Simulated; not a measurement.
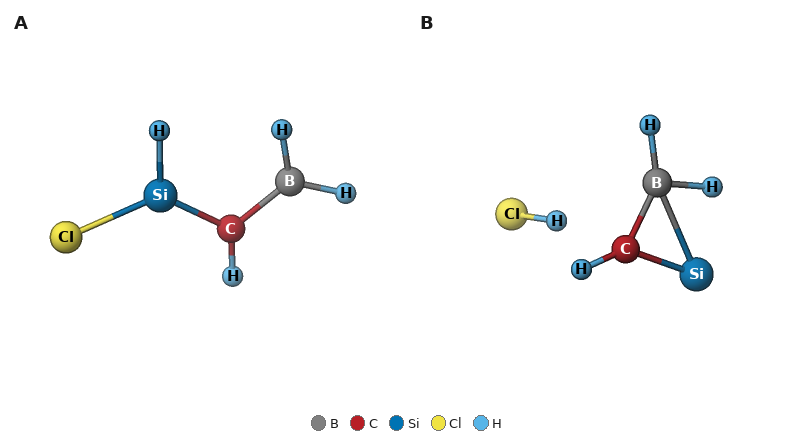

2 stationary structures of one formula. Geometries: PBE0-D4/def2-TZVP. Electronic energies: RHF-CCSD(T) (frozen core)/def2-TZVPP, without zero-point energy. No frequency run is at hand to confirm each as a minimum. Each is one conformer, not always the lowest.

Which is lowest in energy, and by how much?

A is lowest (Cs); B lies 31.7 kcal/mol above it (C1).

Give E(B) − E(A) in kcal/mol at these levels too: PBE-D4/def2-TZVPP; PBE0-D4/def2-TZVP; B3LYP-D4/def2-TZVPP; ωB97M-V/def2-TZVPP; RHF-CCSD(T) (frozen core)/def2-TZVPP; r2SCAN-D4/def2-TZVPP; PBE0-D4/def2-TZVPP.

| level | E(B) − E(A) (kcal/mol) |
| --- | --- |
| PBE-D4/def2-TZVPP | +30.9 |
| PBE0-D4/def2-TZVP | +33.2 |
| B3LYP-D4/def2-TZVPP | +34.0 |
| ωB97M-V/def2-TZVPP | +31.4 |
| RHF-CCSD(T) (frozen core)/def2-TZVPP | +31.7 |
| r2SCAN-D4/def2-TZVPP | +35.2 |
| PBE0-D4/def2-TZVPP | +32.8 |

Timing: 14 timed runs behind this (inputs of 8 atoms) took 2.6 to 80 s of wall time each (median 5.8 s), on 2 threads of Arm Neoverse V1. The hosts were shared, so the times are rough. The program was a development build.
